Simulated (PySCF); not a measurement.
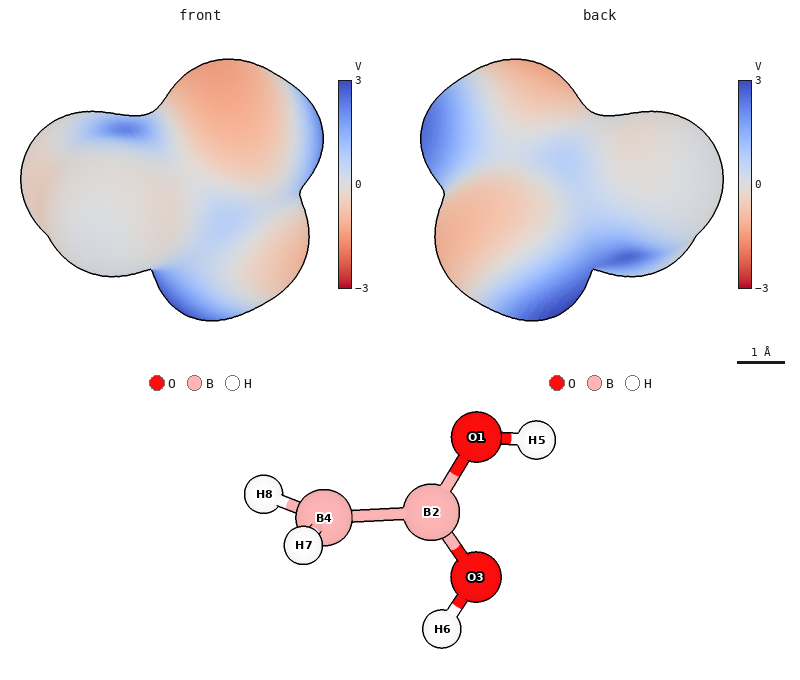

Figure 1: B2H4O2. The electrostatic potential painted on the density surface at 0.002 e/bohr³, seen from the front and from behind; red is negative and blue positive. The bare structure is drawn below in the same view.

Geometry: PBE0-D3(BJ)/def2-SVP.

Level of theory: PBE0/pcSseg-2, SCF density, gas phase, non-relativistic (PySCF).

Input file:

```
{"job": {"kind": "nmr", "xc": "PBE0", "basis": "pcSseg-2"}, "charge": 0, "multiplicity": 1}
O     -0.057396     1.664335     0.105560
B      0.037793     0.343239    -0.204154
O      0.176319     0.024402    -1.529959
B     -0.027769    -0.770739     1.086822
H     -0.014536     2.214217    -0.687638
H      0.238540    -0.917545    -1.706571
H      0.965287    -1.131348     1.679870
H     -1.071183    -1.255629     1.466757
```

Launched as:

```sh
OMP_NUM_THREADS=1 python cluster_run.py task.json out
```

Where is the surface potential most negative and most positive?

The most negative region (about −1.3 V) lies over O1, the most positive (about +2.9 V) over H6. O1 is a likely acceptor of a hydrogen bond.

Time and hardware: the PBE0/pcSseg-2 NMR shielding run behind this (8 atoms in its input) took 31 s of wall time on one thread of Arm Neoverse N1, with a peak memory of 0.75 GiB. The host was shared, so the time is rough.
